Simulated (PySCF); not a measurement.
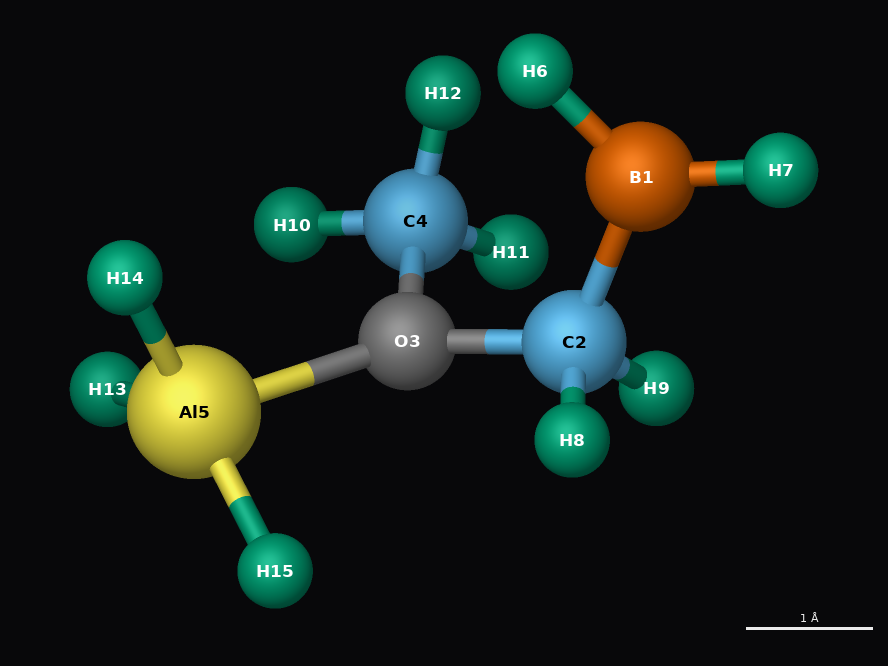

Atoms carry their numbers in the input. Geometry: a frame of a GFN2-xTB molecular-dynamics simulation, not a minimum.

**How are the neighbours of atom 1 arranged?**

B1 has 3 neighbours (C2 at 1.57, H6 at 1.21, H7 at 1.16 Å); the arrangement is trigonal planar.

**Describe the coordination of atom 2.**

C2 has 4 neighbours (B1 at 1.57, O3 at 1.43, H8 at 1.16, H9 at 1.18 Å); the arrangement is tetrahedral.

**What is the geometry at C4?**

C4 has 4 neighbours (O3 at 1.40, H10 at 1.10, H11 at 1.10, H12 at 1.07 Å); the arrangement is tetrahedral.

**Which bond is the longest?**

O3–Al5, 1.914 Å.

**What is the dihedral angle B1–C2–O3–C4?**

64° in size, that is gauche.

The PBE0/pcSseg-1 NMR shielding run behind this (15 atoms in its input) took 39 s of wall time on one thread (processor not recorded).
